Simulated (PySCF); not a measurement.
```xyz
16
charge 0, multiplicity 1
Cl   -2.9948   -0.2136    0.9426
C    -1.5142    0.1409   -0.0078
C    -0.6909    1.2215    0.6996
O     0.4642    1.5431   -0.0221
C     1.4933    0.5857    0.0315
C     1.1970   -0.6655   -0.7978
Si   -0.4505   -1.4108   -0.2516
H    -1.8477    0.5320   -0.9817
H    -0.4428    0.8802    1.7257
H    -1.2860    2.1432    0.7936
H     2.3947    1.0941   -0.3443
H     1.6928    0.3052    1.0866
H     2.0198   -1.3929   -0.7023
H     1.1325   -0.3884   -1.8636
H    -0.3065   -2.0926    1.0703
H    -1.0450   -2.3491   -1.2480
```

Describe the molecule in this file.

Formula C₄H₉ClOSi. SMILES: `Cl[C@H]1COCC[SiH2]1`. Independent rings (smallest set): 1 of 6 members. Among its groups: ether, C–Cl bond, Si–H bond. This geometry has C1 symmetry. Coordination: 4 C tetrahedral; 1 O bent; 1 Si tetrahedral.

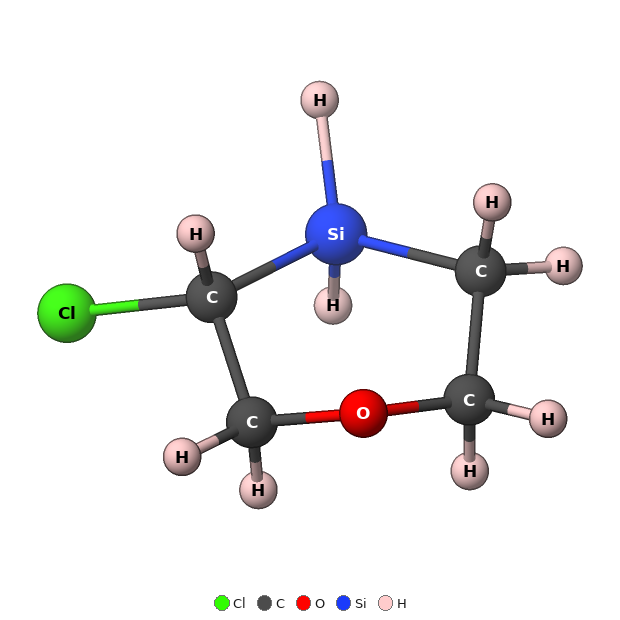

(Drawn from a calculation with PySCF.)

Timing: the TDDFT wB97X-D/def2-SVPD run behind this (16 atoms in its input) took 21 s of wall time on one thread of AMD EPYC 9R45, with a peak memory of 1.1 GiB. The host was shared, so the time is rough.
